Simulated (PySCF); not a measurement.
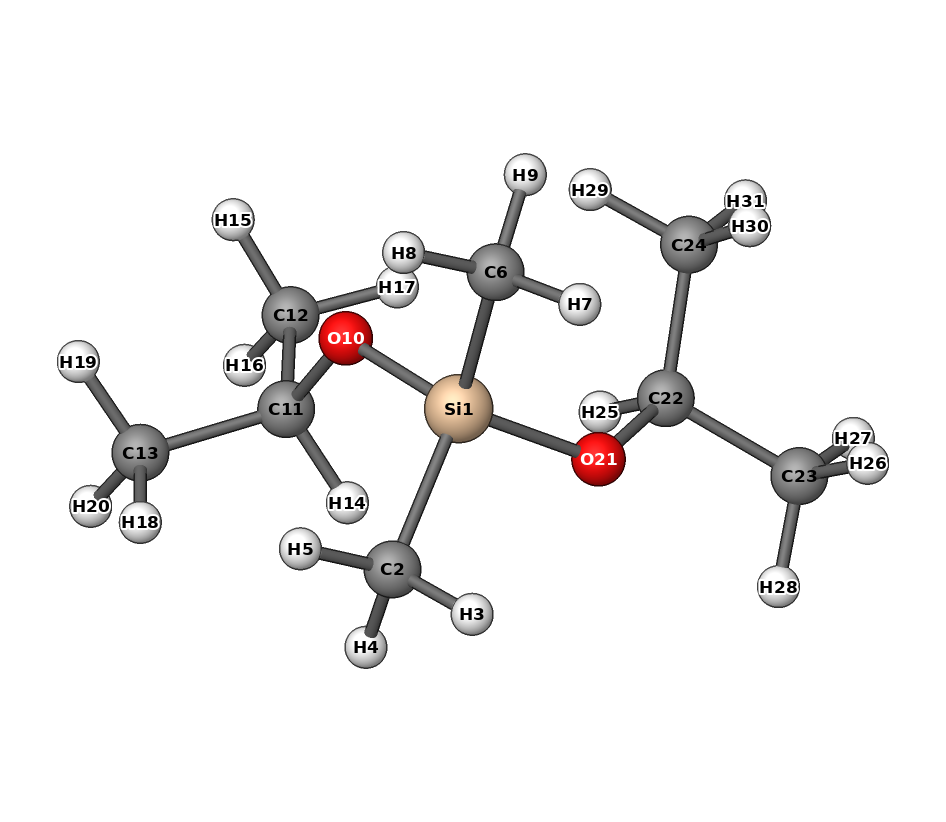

The questions are on ESP-fitted charges. Computed geometry: PBE0-D3(BJ)/def2-SVP optimisation. No frequency run is at hand to confirm it as a minimum. Properties computed with PBE0/pcSseg-1, gas phase (PySCF 2.14.0).

Which atom carries the highest charge (most positive or least negative)?

Answer. Si1 (1.33 e).

And the lowest?

Answer. C2 (−0.84 e).

List the ESP-fitted charges.

| atom | value (e) |
| --- | --- |
| Si1 | 1.33 |
| C2 | −0.84 |
| H3 | 0.19 |
| H4 | 0.18 |
| H5 | 0.18 |
| C6 | −0.83 |
| H7 | 0.18 |
| H8 | 0.18 |
| H9 | 0.19 |
| O10 | −0.70 |
| C11 | 0.73 |
| C12 | −0.59 |
| C13 | −0.65 |
| H14 | −0.06 |
| H15 | 0.16 |
| H16 | 0.13 |
| H17 | 0.13 |
| H18 | 0.15 |
| H19 | 0.17 |
| H20 | 0.15 |
| O21 | −0.71 |
| C22 | 0.72 |
| C23 | −0.63 |
| C24 | −0.63 |
| H25 | −0.05 |
| H26 | 0.16 |
| H27 | 0.14 |
| H28 | 0.15 |
| H29 | 0.15 |
| H30 | 0.16 |
| H31 | 0.15 |

Time and hardware: the PBE0/pcSseg-1 NMR shielding run behind this (31 atoms in its input) took 62 s of wall time on 2 threads of AMD EPYC 7R43, with a peak memory of 2.2 GiB. The host was shared, so the time is rough.
